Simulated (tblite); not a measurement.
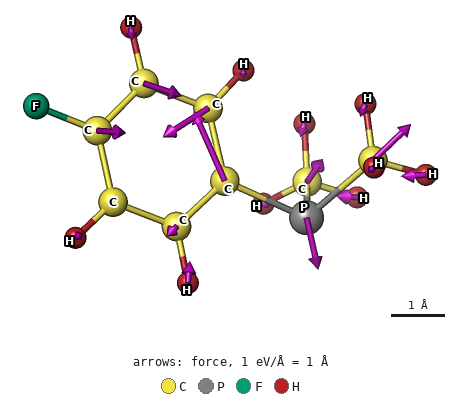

Starting geometry of C8H10FP with the computed forces as purple arrows. Style: ball-and-stick. Shown at a tilt.

These are results of GFN2-xTB geometry optimisation, gas phase (tblite 0.8.0), not measurements. 

What follows when this structure is relaxed?

It isn't relaxed: the largest force vector, on a C atom, is 1.46 eV/Å. The final displacements follow the starting forces only in part (cosine between the two patterns 0.32). The atom that moves furthest after the best rigid fit is an H atom (0.089 Å). Largest moves by element: H 0.089 Å, C 0.050 Å, P 0.049 Å, F 0.049 Å. Some distances before and after: C–C 1.416 → 1.390 Å, C–P 1.822 → 1.846 Å, C–H 1.106 → 1.089 Å, C–P 1.841 → 1.854 Å. Bond angles that change, for instance: C–P–C 101.8° → 99.1°, H–C–H 107.1° → 109.3°, P–C–H 110.9° → 108.8°. Over 33 geometry steps the energy falls by 2.20 kcal/mol.

Run time: the GFN2-xTB geometry optimisation behind this (20 atoms in its input) took 0.28 s of wall time on one thread of Arm Neoverse V1, with a peak memory of 0.18 GiB. The host was shared with other jobs.
